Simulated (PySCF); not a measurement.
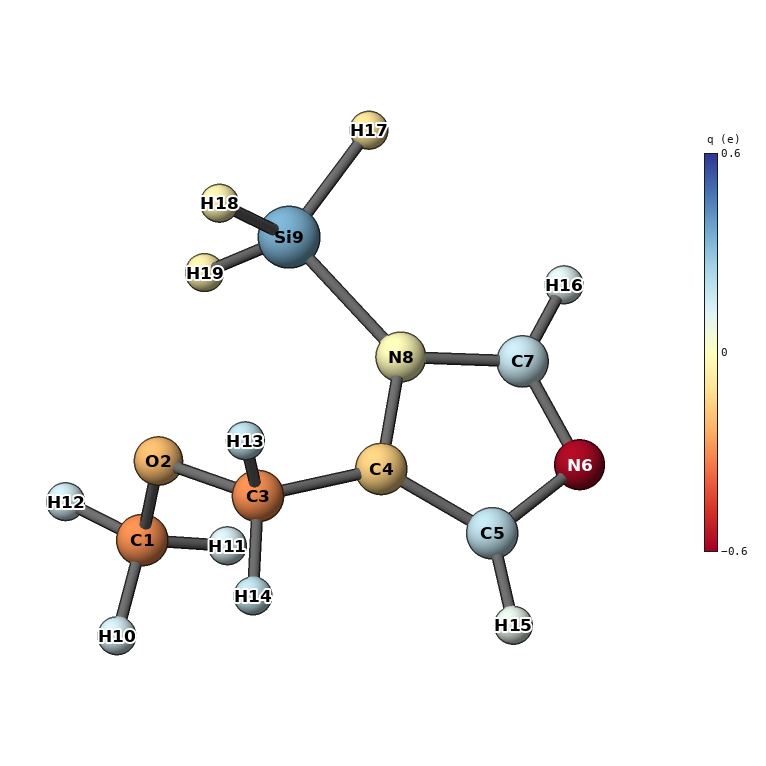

Atoms are coloured by their ESP-fitted charges. Computed geometry: PBE0-D3(BJ)/def2-SVP optimisation. No frequency run is at hand to confirm it as a minimum. Level of theory: PBE0/pcSseg-1, gas phase (PySCF 2.14.0).

List the ESP-fitted charges.

```
atom  value (e)
  C1      −0.29
  O2      −0.20
  C3      −0.29
  C4      −0.15
  C5       0.19
  N6      −0.57
  C7       0.17
  N8      −0.02
 Si9       0.34
 H10       0.14
 H11       0.13
 H12       0.15
 H13       0.19
 H14       0.18
 H15       0.09
 H16       0.11
 H17      −0.10
 H18      −0.04
 H19      −0.05
```

Run time: the PBE0/pcSseg-1 NMR shielding run behind this (19 atoms in its input) took 83 s of wall time on one thread of Arm Neoverse N1, with a peak memory of 0.98 GiB. The host was shared with other jobs.
